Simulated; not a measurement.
C3H5FSi

| atom | x (Å) | y (Å) | z (Å) |
| --- | --- | --- | --- |
| C | -1.7530 | 1.1706 | -1.0683 |
| C | -0.8930 | 0.3553 | -0.8736 |
| C | 0.1632 | -0.5850 | -0.5769 |
| F | -0.3237 | -1.8927 | -0.5429 |
| Si | 0.9682 | -0.1860 | 1.1131 |
| H | -2.5187 | 1.8865 | -1.2533 |
| H | 0.9253 | -0.5438 | -1.3643 |
| H | -0.0759 | -0.2341 | 2.1631 |
| H | 2.0262 | -1.1924 | 1.3795 |
| H | 1.5643 | 1.1704 | 1.0264 |

Geometry: PBE0-D4/def2-TZVP.

Theory: RKS PBE0-D4/def2-TZVPP.

**What can the converged electron density and electron localisation function tell about the bonding?**

C–C (1.20 Å): ρ is about 2.8 e/Å³ halfway; the ELF peaks at about 0.85 between the atoms: a short, multiple covalent bond.
C–Si (1.91 Å): ρ is about 0.93 e/Å³ halfway; the ELF peaks at about 1 between the atoms, as expected for a shared electron pair.
C–H (1.06 Å): ρ is about 2.1 e/Å³ halfway; the ELF climbs to about 1 towards the hydrogen, as it does in any bond to H; a covalent bond by its length.
Si–H (1.48 Å): ρ at the midpoint is about 0.82 e/Å³; the ELF climbs to about 1 towards the hydrogen.

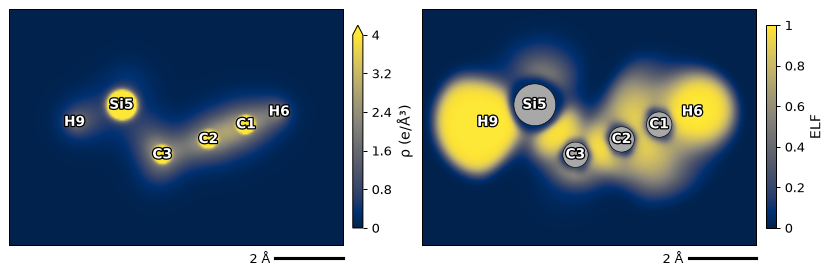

Computed electron density and electron localisation function on the plane of atoms C2, C3 and Si5, in this order. Grey discs cover the atomic cores in the ELF map. 

Time and hardware: the PBE0-D4/def2-TZVPP single point behind this (10 atoms in its input) took 2.4 s (wall time) on 4 threads of Arm Neoverse V1. The command was `dft run in.yaml --threads 4 --pin off --events-out ev --progress --plain --max-ram 10444MiB`. The host was shared, so the time is rough. The program was a development build.
